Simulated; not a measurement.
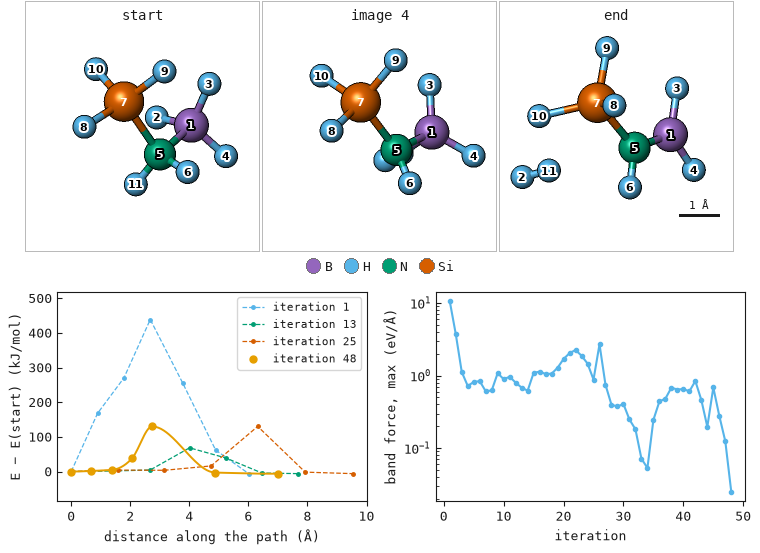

NEB run on BSiNH8. Images are numbered from 0 (start) to 6 (end). The plot follows the band through its iterations. Style: ball-and-stick. Shown from a free direction.

Theory: RKS PBE-D4/6-31G*. Settings: 5 movable images; climbing image; force threshold 0.03 eV/Å; iteration limit 60; starting path through a guess of the saddle point.

**Judge this run.**

The result is final at these settings. The band converged in 48 iterations. The largest component of the band force went from 11 to 0.025 eV/Å. The climbing image converged on the top of the path. Its vibrational analysis gives one imaginary mode (1229i cm⁻¹), as a transition state must have. The first iteration put the highest image at 438.6 kJ/mol. The energy climbs by 130.0 kJ/mol to image 4 and then falls by 136.1 kJ/mol, so the end point sits at −6.1 kJ/mol.

Cost: 6.4 min on 1 thread of Arm Neoverse V2 (shared host), peak memory 0.12 GiB.
